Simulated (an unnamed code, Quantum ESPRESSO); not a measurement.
# The work function of Li(100), 7 layers, level by level, part 3 of 5

Aim: the work function of each face of Li(100), 7 layers, and how it moves with functional, pseudopotentials and boundary condition.

Quantum ESPRESSO 7.5; plane-wave DFT, PBE, GBRV ultrasoft pseudopotentials; geometry and cross-check by the unnamed code with PAW datasets.

So far. Step 5 (Planar and running averages): Where the running mean is not flat inside, average.x's window, rounded to the grid, doesn't match the spacings there. Step 6 (Valence density): The density integrates to 21.000 electrons, as the 21 of the input ask.

**7. Projected density of states**

Projections on atomic orbitals tell which layers and orbitals hold the states near the zero of energy.

The input, pdos.in:

```
&projwfc
  prefix = 'scf'
  outdir = './out'
  filpdos = 'pdos'
  Emin = -9.129
  Emax = 2.871
  DeltaE = 0.1
  ngauss = 0
  degauss = 0.01
/
```

Run with:

```console
$ OMP_NUM_THREADS=1 mpirun -n 2 projwfc.x -in pdos.in > pdos.out
```

Log:

```text
[banner, memory and clock lines left out]
Program PROJWFC v.7.5 starts

          URL

     ./out/scf.save/

     IMPORTANT: XC functional enforced from input :
     Exchange-correlation= PBE
                           (   1   4   3   4   0   0   0)
     Any further DFT definition will be discarded
     Please, verify this is what you really want

     negative rho (up, down):  1.162E-05 0.000E+00

     Gaussian broadening (read from input): ngauss,degauss=   0    0.010000

     Calling projwave ....

  Problem Sizes
  natomwfc =           35
  nbnd     =           15
  nkstot   =           15
  npwx     =         4692
  nkb      =           63

     Atomic states used for projection
     (read from pseudopotential files):

     state #   1: atom   1 (Li ), wfc  1 (l=0 m= 1)
     state #   2: atom   1 (Li ), wfc  2 (l=0 m= 1)
     state #   3: atom   1 (Li ), wfc  3 (l=1 m= 1)
     state #   4: atom   1 (Li ), wfc  3 (l=1 m= 2)
     state #   5: atom   1 (Li ), wfc  3 (l=1 m= 3)
     state #   6: atom   2 (Li ), wfc  1 (l=0 m= 1)
     state #   7: atom   2 (Li ), wfc  2 (l=0 m= 1)
     state #   8: atom   2 (Li ), wfc  3 (l=1 m= 1)
     state #   9: atom   2 (Li ), wfc  3 (l=1 m= 2)
     state #  10: atom   2 (Li ), wfc  3 (l=1 m= 3)
     state #  11: atom   3 (Li ), wfc  1 (l=0 m= 1)
     state #  12: atom   3 (Li ), wfc  2 (l=0 m= 1)
     state #  13: atom   3 (Li ), wfc  3 (l=1 m= 1)
     state #  14: atom   3 (Li ), wfc  3 (l=1 m= 2)
     state #  15: atom   3 (Li ), wfc  3 (l=1 m= 3)
     state #  16: atom   4 (Li ), wfc  1 (l=0 m= 1)
     state #  17: atom   4 (Li ), wfc  2 (l=0 m= 1)
     state #  18: atom   4 (Li ), wfc  3 (l=1 m= 1)
     state #  19: atom   4 (Li ), wfc  3 (l=1 m= 2)
     state #  20: atom   4 (Li ), wfc  3 (l=1 m= 3)
     state #  21: atom   5 (Li ), wfc  1 (l=0 m= 1)
     state #  22: atom   5 (Li ), wfc  2 (l=0 m= 1)
     state #  23: atom   5 (Li ), wfc  3 (l=1 m= 1)
     state #  24: atom   5 (Li ), wfc  3 (l=1 m= 2)
     state #  25: atom   5 (Li ), wfc  3 (l=1 m= 3)
     state #  26: atom   6 (Li ), wfc  1 (l=0 m= 1)
     state #  27: atom   6 (Li ), wfc  2 (l=0 m= 1)
     state #  28: atom   6 (Li ), wfc  3 (l=1 m= 1)
     state #  29: atom   6 (Li ), wfc  3 (l=1 m= 2)
     state #  30: atom   6 (Li ), wfc  3 (l=1 m= 3)
     state #  31: atom   7 (Li ), wfc  1 (l=0 m= 1)
     state #  32: atom   7 (Li ), wfc  2 (l=0 m= 1)
     state #  33: atom   7 (Li ), wfc  3 (l=1 m= 1)
     state #  34: atom   7 (Li ), wfc  3 (l=1 m= 2)
     state #  35: atom   7 (Li ), wfc  3 (l=1 m= 3)

[... projections of each state ...]
Lowdin Charges:

     Atom #   1: total charge =   2.8786, s =  2.3040,
     Atom #   1: total charge =   2.8786, p =  0.5746, pz=  0.1209, px=  0.2268, py=  0.2268,
     Atom #   2: total charge =   3.1151, s =  2.2409,
     Atom #   2: total charge =   3.1151, p =  0.8742, pz=  0.3036, px=  0.2853, py=  0.2853,
     Atom #   3: total charge =   3.0042, s =  2.2198,
     Atom #   3: total charge =   3.0042, p =  0.7843, pz=  0.2612, px=  0.2616, py=  0.2616,
     Atom #   4: total charge =   2.9937, s =  2.2169,
     Atom #   4: total charge =   2.9937, p =  0.7768, pz=  0.2745, px=  0.2512, py=  0.2512,
     Atom #   5: total charge =   3.0042, s =  2.2198,
     Atom #   5: total charge =   3.0042, p =  0.7843, pz=  0.2612, px=  0.2616, py=  0.2616,
     Atom #   6: total charge =   3.1151, s =  2.2409,
     Atom #   6: total charge =   3.1151, p =  0.8742, pz=  0.3036, px=  0.2853, py=  0.2853,
     Atom #   7: total charge =   2.8786, s =  2.3040,
     Atom #   7: total charge =   2.8786, p =  0.5746, pz=  0.1209, px=  0.2268, py=  0.2268,
     Spilling Parameter:   0.0005
```

Read from the output:

```
spilling of the projection : 5.00e-4
```

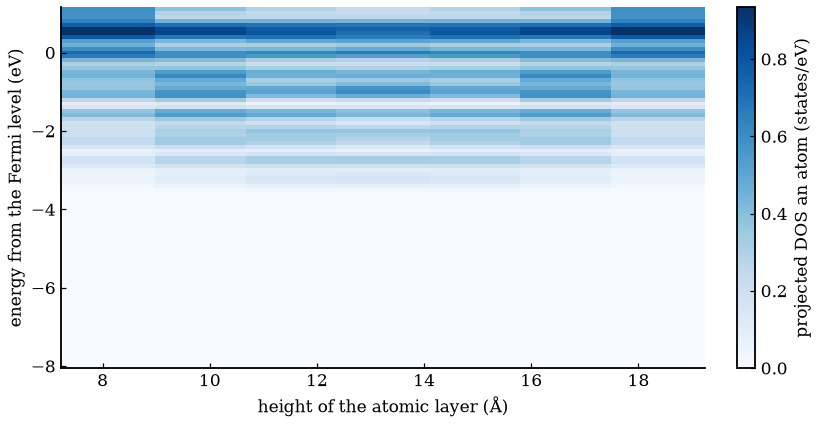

Projected DOS an atom over height of the atomic layer and energy from the Fermi level. Columns are the atomic layers from the bottom up.

The atomic orbitals miss 0.1 % of the occupied states; for empty states the projections can miss much more.

**8. SCF with pw.x: open boundaries by the effective screening medium**

The effective screening medium with bc1 puts vacuum on both sides and removes the images along the normal. The slab must sit about z = 0, symmetry is kept, and the .esm1 file holds the planar potential.

The input, esm.in:

```
&control
  prefix = 'esm'
  outdir = './out'
  pseudo_dir = './pseudo'
  calculation = 'scf'
  tprnfor = .true.
/
&system
  ibrav = 0
  nat = 7
  ntyp = 1
  ecutwfc = 40
  ecutrho = 200
  occupations = 'smearing'
  smearing = 'mv'
  degauss = 0.02
  assume_isolated = 'esm'
  esm_bc = 'bc1'
/
&electrons
  conv_thr = 1e-07
  mixing_beta = 0.4
  electron_maxstep = 120
  mixing_mode = 'local-TF'
/
ATOMIC_SPECIES
  Li  6.9400  li_pbe_v1.4.uspp.F.UPF
CELL_PARAMETERS angstrom
  3.49000000000000 0.00000000000000 0.00000000000000
  0.00000000000000 3.49000000000000 0.00000000000000
  0.00000000000000 0.00000000000000 26.47000000000000
ATOMIC_POSITIONS crystal
  Li  0.000000000000 0.000000000000 -0.193897516325
  Li  0.500000000000 0.500000000000 -0.127659645641
  Li  0.000000000000 0.000000000000 -0.065923681396
  Li  0.500000000000 0.500000000000 0.000000005804
  Li  0.000000000000 0.000000000000 0.065923693004
  Li  0.500000000000 0.500000000000 0.127659663508
  Li  0.000000000000 0.000000000000 0.193897516325
K_POINTS automatic
  8 8 1 0 0 0
```

Run with:

```console
$ OMP_NUM_THREADS=1 mpirun -n 2 pw.x -nk 2 -in esm.in > esm.out
```

Log:

```text
[banner, memory and clock lines left out]
Program PWSCF v.7.5 starts
[citation notice left out]

[...]
Message from routine setup:
[...]
bravais-lattice index     =            0
     lattice parameter (alat)  =       6.5951  a.u.
     unit-cell volume          =    2175.7119 (a.u.)^3
     number of atoms/cell      =            7
     number of atomic types    =            1
     number of electrons       =        21.00
     number of Kohn-Sham states=           15
     kinetic-energy cutoff     =      40.0000  Ry
     charge density cutoff     =     200.0000  Ry
     scf convergence threshold =      1.0E-07
     mixing beta               =       0.4000
     number of iterations used =            8  local-TF  mixing
     Exchange-correlation=  SLA  PW   PBX  PBC
                           (   1   4   3   4   0   0   0)

     Effective Screening Medium Method
     Boundary Conditions: Vacuum-Slab-Vacuum
     total charge in unit cell        =   0.0000
     grid points for fit at edges     =        4

[...]
PseudoPot. # 1 for Li read from file:
     ./pseudo/li_pbe_v1.4.uspp.F.UPF
     Pseudo is Ultrasoft, Zval =  3.0
     Generated by new atomic code, or converted to UPF format
     Using radial grid of  751 points,  5 beta functions with:
                l(1) =   0
                l(2) =   0
                l(3) =   0
                l(4) =   1
                l(5) =   1
     Q(r) pseudized with 10 coefficients,  rinner =    1.150   1.150   1.150

     atomic species   valence    mass     pseudopotential
     Li                3.00     6.94000     Li( 1.00)

     16 Sym. Ops., with inversion, found

[...]
number of k points=    15  Marzari-Vanderbilt smearing, width (Ry)=  0.0200
[...]
Dense  grid:   103745 G-vectors     FFT dimensions: (  30,  30, 225)

     Smooth grid:    74449 G-vectors     FFT dimensions: (  27,  27, 216)

     Initial potential from superposition of free atoms

     starting charge      17.8448, renormalised to      21.0000

     negative rho (up, down):  1.425E-04 0.000E+00
     Starting wfcs are   35 randomized atomic wfcs

     Self-consistent Calculation

     iteration #  1     ecut=    40.00 Ry     beta= 0.40
     Davidson diagonalization with overlap
     ethr =  1.00E-02,  avg # of iterations =  1.9

     negative rho (up, down):  3.703E-04 0.000E+00

     total energy              =    -101.64686482 Ry
     estimated scf accuracy    <       1.24505884 Ry

     iteration #  2     ecut=    40.00 Ry     beta= 0.40
[...]
negative rho (up, down):  1.404E-04 0.000E+00

[...]
total energy              =    -101.17395992 Ry
     estimated scf accuracy    <       0.71975304 Ry

     iteration #  3     ecut=    40.00 Ry     beta= 0.40
[...]
negative rho (up, down):  4.915E-07 0.000E+00

[...]
total energy              =    -101.20122777 Ry
     estimated scf accuracy    <       0.01925066 Ry

     iteration #  4     ecut=    40.00 Ry     beta= 0.40
[...]
c_bands:  1 eigenvalues not converged
     c_bands:  1 eigenvalues not converged
[...]
total energy              =    -101.25167344 Ry
     estimated scf accuracy    <       0.00622827 Ry

     iteration #  5     ecut=    40.00 Ry     beta= 0.40
[...]
c_bands:  1 eigenvalues not converged
     c_bands:  1 eigenvalues not converged
[...]
total energy              =    -101.25173775 Ry
     estimated scf accuracy    <       0.00344584 Ry

     iteration #  6     ecut=    40.00 Ry     beta= 0.40
[...]
c_bands:  1 eigenvalues not converged
[...]
total energy              =    -101.25287024 Ry
     estimated scf accuracy    <       0.00050459 Ry

[...]
iteration # 12     ecut=    40.00 Ry     beta= 0.40
[...]
negative rho (up, down):  2.317E-08 0.000E+00

[...]
total energy              =    -101.25307380 Ry
     estimated scf accuracy    <       0.00000249 Ry

     iteration # 13     ecut=    40.00 Ry     beta= 0.40
[...]
c_bands:  1 eigenvalues not converged
[...]
negative rho (up, down):  2.647E-07 0.000E+00

[...]
total energy              =    -101.25306841 Ry
     estimated scf accuracy    <       0.00000044 Ry

     iteration # 14     ecut=    40.00 Ry     beta= 0.40
[...]
c_bands:  1 eigenvalues not converged
     c_bands:  1 eigenvalues not converged
[...]
negative rho (up, down):  6.902E-06 0.000E+00

[...]
total energy              =    -101.25305863 Ry
     estimated scf accuracy    <       0.00000031 Ry

     iteration # 15     ecut=    40.00 Ry     beta= 0.40
[...]
negative rho (up, down):  1.090E-05 0.000E+00

[...]
End of self-consistent calculation

          k = 0.0000 0.0000 0.0000 (  9381 PWs)   bands (ev):

   -50.3057 -50.3057 -49.5907 -49.5599 -49.5575 -49.5186 -49.5186  -6.4100
    -5.9723  -5.2361  -4.2753  -3.2174  -2.2230  -1.0287  -0.0530

          k = 0.0000 0.1250 0.0000 (  9345 PWs)   bands (ev):

   -50.3055 -50.3055 -49.5901 -49.5595 -49.5575 -49.5187 -49.5187  -6.2653
    -5.8278  -5.0904  -4.1303  -3.0709  -2.0766  -0.8934   0.0783

[...]
the Fermi energy is    -2.9790 ev

!    total energy              =    -101.25305701 Ry
     estimated scf accuracy    <       0.00000005 Ry
     smearing contrib. (-TS)   =      -0.00182577 Ry
     internal energy E=F+TS    =    -101.25123124 Ry

     The total energy is F=E-TS. E is the sum of the following terms:
     one-electron contribution =     886.34242854 Ry
     hartree contribution      =    -454.76268447 Ry
     xc contribution           =     -23.52689122 Ry
     ewald contribution        =    -509.30408408 Ry

     convergence has been achieved in  15 iterations

     Forces acting on atoms (cartesian axes, Ry/au):

     atom    1 type  1   force =     0.00000000    0.00000000    0.00022560
     atom    2 type  1   force =     0.00000000    0.00000000   -0.00018405
     atom    3 type  1   force =     0.00000000    0.00000000    0.00048942
     atom    4 type  1   force =     0.00000000    0.00000000    0.00000000
     atom    5 type  1   force =     0.00000000    0.00000000   -0.00048942
     atom    6 type  1   force =     0.00000000    0.00000000    0.00018405
     atom    7 type  1   force =     0.00000000    0.00000000   -0.00022560

     Total force =     0.000805     Total SCF correction =     0.000141
     SCF correction compared to forces is large: reduce conv_thr to get better values

[...]
```

This step gave:

* Fermi energy: -2.979 eV
* vacuum line at the lower end of the cell, over the Fermi level: 2.979 eV
* vacuum line at the upper end of the cell, over the Fermi level: 2.979 eV

The potential energy, planar mean oscillates, so the rows of the table below give means over windows of 1.65 Å about each position, cut where the curve ends. Its maxima inside the range that stand out by 2 % of the span (Å: eV): -4.2: 0.672, -2.6: 0.363, -0.8: 0.661, 0.8: 0.661, 2.6: 0.363, 4.2: 0.672. Its minima: -5.2: -1.23, -3.3: -0.862, -1.8: -0.902, 0.0: -0.926, 1.8: -0.902, 3.3: -0.862, 5.2: -1.23.

Electrostatic potential energy of an electron; zero at the Fermi level. The potential energy, planar mean by z; means over each step:

```csv
z (Å),"potential energy, planar mean (eV)"
-12.36,2.98
-10.71,2.98
-9.05,2.97
-7.40,2.75
-5.75,0.345
-4.10,-0.153
-2.45,-0.350
-0.80,-0.132
0.85,-0.130
2.50,-0.350
4.15,-0.159
5.80,0.428
7.45,2.77
9.10,2.97
10.75,2.98
12.40,2.98
```

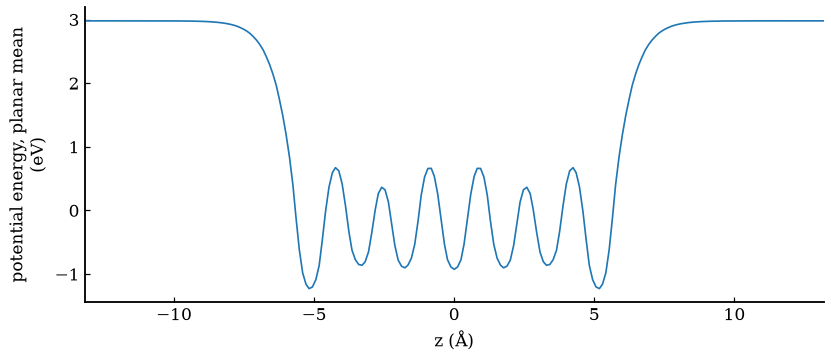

Potential energy, planar mean against z.

The vacuum levels are read from the outermost 0.7 Å of the cell on either side.

The run needed 15 iterations to bring the estimated error under 1e-07 Ry; the largest force on any atom, held or free, is 0.01 eV/Å.

The upper level is 2.979 eV against 2.978 eV from the periodic run.

**9. Ground state: LDA, PseudoDojo norm-conserving**

The geometry stays; functional or pseudopotentials change.

Level of this step: plane-wave DFT, LDA, PseudoDojo norm-conserving pseudopotentials (Quantum ESPRESSO 7.5).

The input, dojo-lda.in:

```
&control
  prefix = 'dojo-lda'
  outdir = './out'
  pseudo_dir = './pseudo'
  calculation = 'scf'
  tprnfor = .true.
/
&system
  ibrav = 0
  nat = 7
  ntyp = 1
  ecutwfc = 66
  ecutrho = 264
  occupations = 'smearing'
  smearing = 'mv'
  degauss = 0.02
/
&electrons
  conv_thr = 1e-07
  mixing_beta = 0.4
  electron_maxstep = 120
  mixing_mode = 'local-TF'
/
ATOMIC_SPECIES
  Li  6.9400  Li.dojo-sr-lda-0.4.1-standard.upf
CELL_PARAMETERS angstrom
  3.49000000000000 0.00000000000000 0.00000000000000
  0.00000000000000 3.49000000000000 0.00000000000000
  0.00000000000000 0.00000000000000 26.47000000000000
ATOMIC_POSITIONS crystal
  Li  0.000000000000 0.000000000000 0.306102477872
  Li  0.500000000000 0.500000000000 0.372340348555
  Li  0.000000000000 0.000000000000 0.434076312800
  Li  0.500000000000 0.500000000000 0.500000000000
  Li  0.000000000000 0.000000000000 0.565923687200
  Li  0.500000000000 0.500000000000 0.627659657705
  Li  0.000000000000 0.000000000000 0.693897510521
K_POINTS automatic
  8 8 1 0 0 0
```

Run with:

```console
$ OMP_NUM_THREADS=1 mpirun -n 2 pw.x -nk 2 -in dojo-lda.in > dojo-lda.out
```

Log:

```text
[banner, memory and clock lines left out]
Program PWSCF v.7.5 starts
[citation notice left out]

[...]
Message from routine setup:
[...]
bravais-lattice index     =            0
     lattice parameter (alat)  =       6.5951  a.u.
     unit-cell volume          =    2175.7119 (a.u.)^3
     number of atoms/cell      =            7
     number of atomic types    =            1
     number of electrons       =        21.00
     number of Kohn-Sham states=           15
     kinetic-energy cutoff     =      66.0000  Ry
     charge density cutoff     =     264.0000  Ry
     scf convergence threshold =      1.0E-07
     mixing beta               =       0.4000
     number of iterations used =            8  local-TF  mixing
     Exchange-correlation= SLA  PW   NOGX NOGC
                           (   1   4   0   0   0   0   0)

[...]
PseudoPot. # 1 for Li read from file:
     ./pseudo/Li.dojo-sr-lda-0.4.1-standard.upf
     Pseudo is Norm-conserving, Zval =  3.0
     Generated using ONCVPSP code by D. R. Hamann
     Using radial grid of 1944 points,  4 beta functions with:
                l(1) =   0
                l(2) =   0
                l(3) =   1
                l(4) =   1

     atomic species   valence    mass     pseudopotential
     Li                3.00     6.94000     Li( 1.00)

     16 Sym. Ops., with inversion, found

[...]
number of k points=    15  Marzari-Vanderbilt smearing, width (Ry)=  0.0200
[...]
Dense  grid:   157383 G-vectors     FFT dimensions: (  36,  36, 270)

     Initial potential from superposition of free atoms

     starting charge      20.9674, renormalised to      21.0000

     negative rho (up, down):  2.482E-05 0.000E+00
     Starting wfcs are   14 randomized atomic wfcs +    1 random wfcs

     Self-consistent Calculation

     iteration #  1     ecut=    66.00 Ry     beta= 0.40
     Davidson diagonalization with overlap
     ethr =  1.00E-02,  avg # of iterations =  7.5

     total energy              =     -99.61862289 Ry
     estimated scf accuracy    <       0.74311555 Ry

     iteration #  2     ecut=    66.00 Ry     beta= 0.40
[...]
total energy              =     -99.52854688 Ry
     estimated scf accuracy    <       0.48873534 Ry

     iteration #  3     ecut=    66.00 Ry     beta= 0.40
[...]
total energy              =     -99.55805351 Ry
     estimated scf accuracy    <       0.07769881 Ry

     iteration #  4     ecut=    66.00 Ry     beta= 0.40
[...]
total energy              =     -99.59155819 Ry
     estimated scf accuracy    <       0.32023427 Ry

     iteration #  5     ecut=    66.00 Ry     beta= 0.40
[...]
total energy              =     -99.58354745 Ry
     estimated scf accuracy    <       0.29565712 Ry

     iteration #  6     ecut=    66.00 Ry     beta= 0.40
[...]
total energy              =     -99.56186701 Ry
     estimated scf accuracy    <       0.23225499 Ry

[...]
iteration # 14     ecut=    66.00 Ry     beta= 0.40
[...]
negative rho (up, down):  2.543E-05 0.000E+00

[...]
total energy              =     -99.56292107 Ry
     estimated scf accuracy    <       0.00013948 Ry

     iteration # 15     ecut=    66.00 Ry     beta= 0.40
[...]
negative rho (up, down):  4.042E-06 0.000E+00

[...]
total energy              =     -99.56293438 Ry
     estimated scf accuracy    <       0.00000460 Ry

     iteration # 16     ecut=    66.00 Ry     beta= 0.40
[...]
total energy              =     -99.56293566 Ry
     estimated scf accuracy    <       0.00000016 Ry

     iteration # 17     ecut=    66.00 Ry     beta= 0.40
[...]
End of self-consistent calculation

          k = 0.0000 0.0000 0.0000 ( 19697 PWs)   bands (ev):

   -47.6899 -47.6899 -46.9485 -46.9181 -46.9150 -46.8786 -46.8785  -4.5857
    -4.1589  -3.4343  -2.4844  -1.4464  -0.4817   0.7010   1.7175

          k = 0.0000 0.1250 0.0000 ( 19717 PWs)   bands (ev):

   -47.6897 -47.6897 -46.9478 -46.9175 -46.9150 -46.8788 -46.8787  -4.4434
    -4.0167  -3.2908  -2.3416  -1.3013  -0.3361   0.8317   1.8341

[...]
the Fermi energy is    -1.2126 ev

!    total energy              =     -99.56293576 Ry
     estimated scf accuracy    <       0.00000005 Ry
     smearing contrib. (-TS)   =      -0.00175800 Ry
     internal energy E=F+TS    =     -99.56117775 Ry

     The total energy is F=E-TS. E is the sum of the following terms:
     one-electron contribution =    -389.94647457 Ry
     hartree contribution      =     184.42681671 Ry
     xc contribution           =     -21.87881658 Ry
     ewald contribution        =     127.83729668 Ry

     convergence has been achieved in  17 iterations

     Forces acting on atoms (cartesian axes, Ry/au):

     atom    1 type  1   force =     0.00000000    0.00000000    0.00229234
     atom    2 type  1   force =     0.00000000    0.00000000    0.00044464
     atom    3 type  1   force =     0.00000000    0.00000000    0.00028470
     atom    4 type  1   force =     0.00000000    0.00000000    0.00000000
     atom    5 type  1   force =     0.00000000    0.00000000   -0.00028470
     atom    6 type  1   force =     0.00000000    0.00000000   -0.00044464
     atom    7 type  1   force =     0.00000000    0.00000000   -0.00229234

     Total force =     0.003327     Total SCF correction =     0.000337
     SCF correction compared to forces is large: reduce conv_thr to get better values

[...]
```

Read from the output:

| Property | Result |
| --- | --- |
| free energy | -1354.6228 eV |
| Fermi energy | -1.213 eV |

**10. Potential by pp.x**

The input, dojo-lda.pot.in:

```
&inputpp
  prefix = 'dojo-lda'
  outdir = './out'
  filplot = 'dojo-lda.pot.dat'
  plot_num = 11
/
```

Run with:

```console
$ OMP_NUM_THREADS=1 mpirun -n 2 pp.x -in dojo-lda.pot.in > dojo-lda.pot.out
```

Read from the output:

```
work function of the upper face                                       : 3.057 eV
slope of the potential above                                          : 0.001095 eV/Å
upper vacuum line continued to the top atoms, over the Fermi level    : 3.051 eV
work function of the lower face                                       : 3.057 eV
slope of the potential below                                          : -7.65e-4 eV/Å
lower vacuum line continued to the bottom atoms, over the Fermi level : 3.053 eV
```

The upper face goes from 2.978 eV (PBE, GBRV) to 3.057 eV, a change of +0.079 eV.

(Continued in part 4 of 5.)

[Logs are printed without paths, hosts, clocks, repeated set-up lines and the standing remarks that a program may print on its own settings, such as how far it seeks lower states.]

[Hosts, paths, dates, database ids (printed as entryN), source tags and the programs' standing remarks are cut or masked in the printed files.]

[Maps of the electrostatic potential energy from the unnamed code leave out the sawtooth potential of an applied field or a dipole correction, so their vacuum need not be flat; planar profiles and work functions include it.]
